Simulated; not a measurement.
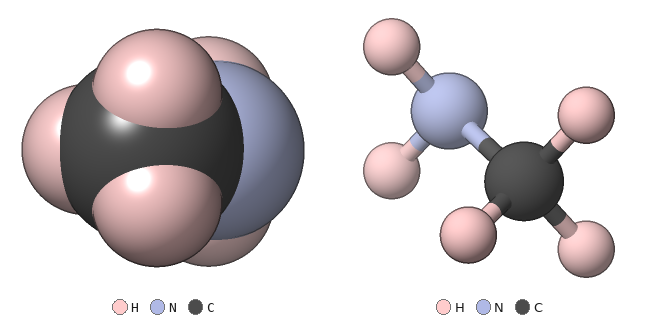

Two views of one molecule.

The computed structure is the end point of a PBE0-D4/def2-TZVP optimisation.

Question: What is the molecular formula?

Answer: CH5N, 7 atoms: 1 carbon, 5 hydrogen and 1 nitrogen.

Question: What is the point group of this geometry?

Answer: Cs.

Question: How many atoms are distinct by symmetry?

Answer: 5: 2 H, 1 N, 1 C, 2 H, 1 H.

The parts below concern this one geometry. Atoms keep their numbers from picture to picture.

### Geometry

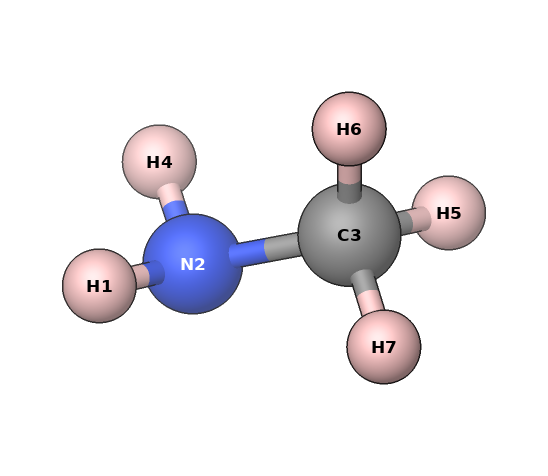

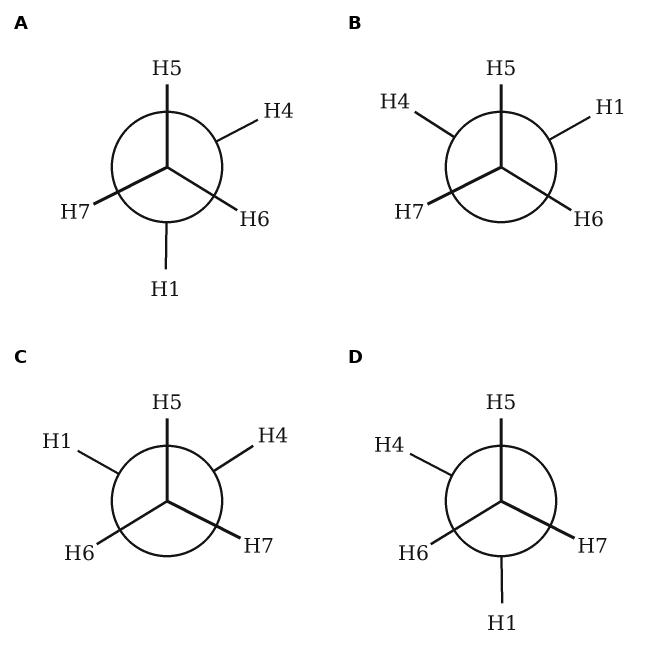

Atoms fade into the background with distance from the viewer. Bonds that would overlap in a projection are set slightly apart.

Question: Which Newman projection shows the view along C3–N2, with C3 in front?

Answer: D. The torsion angle H5–C3–N2–H1 is 179°, antiperiplanar (anti).

### Electronic properties

Level of theory: RKS PBE0-D4/def2-TZVPP.

What does the calculation give?

- HOMO energy (Kohn–Sham orbital): −6.79 eV
- LUMO energy (Kohn–Sham orbital): 1.16 eV
- HOMO–LUMO gap: 7.96 eV
- dispersion correction: −4.4 kJ/mol

### Charges

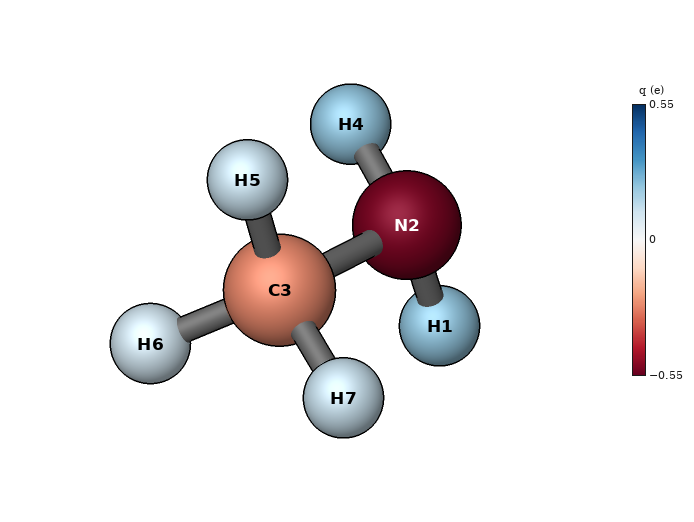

Atoms are coloured by their Mulliken charges. Level of theory: RKS PBE0-D4/def2-TZVP.

Question: Which atom carries the highest charge (most positive or least negative)?

Answer: H1, H4 (0.22 e).

Question: And the lowest?

Answer: N2 (−0.52 e).

List the Mulliken charges.

```json
{"atom": "H1", "value (e)": "0.22"}
{"atom": "N2", "value (e)": "−0.52"}
{"atom": "C3", "value (e)": "−0.27"}
{"atom": "H4", "value (e)": "0.22"}
{"atom": "H5", "value (e)": "0.12"}
{"atom": "H6", "value (e)": "0.10"}
{"atom": "H7", "value (e)": "0.12"}
```

### Vibrations

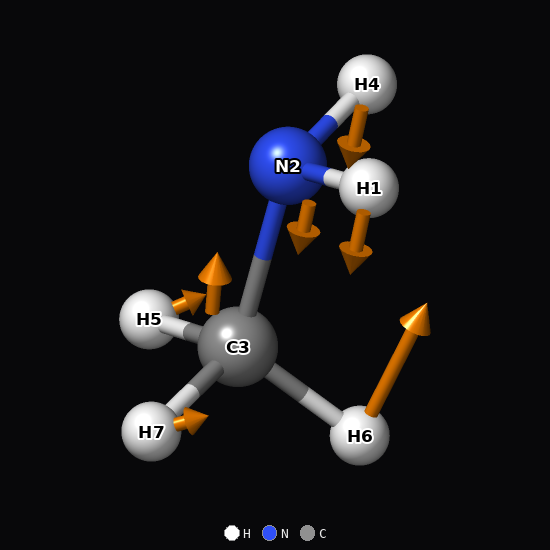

The arrows show one normal mode. Harmonic vibrations computed with RKS PBE0-D4/def2-TZVP at a stationary point of the same level.

Question: What kind of motion is it?

Answer: Mostly C–N stretching.

Question: Estimate its harmonic wavenumber.

Answer: 1090 cm⁻¹; it is mode 4 of 15 counted from the lowest.

Mulliken values depend strongly on the basis set and can even reverse the polarity of a bond.

Wall times with 7 atoms in the input: PBE0-D4/def2-TZVPP, 0.35 s; PBE0-D4/def2-TZVP relaxation, 1.8 s; PBE0-D4/def2-TZVP vibrational analysis, 8.5 s. They ran on 8 threads of Arm Neoverse V1. Launch command: `dft run in.yaml --threads 8 --pin off --events-out ev --progress --plain --max-ram 19148MiB`. This isn't a like-for-like benchmark. The hosts were shared, so the times are rough. The program was a development build.
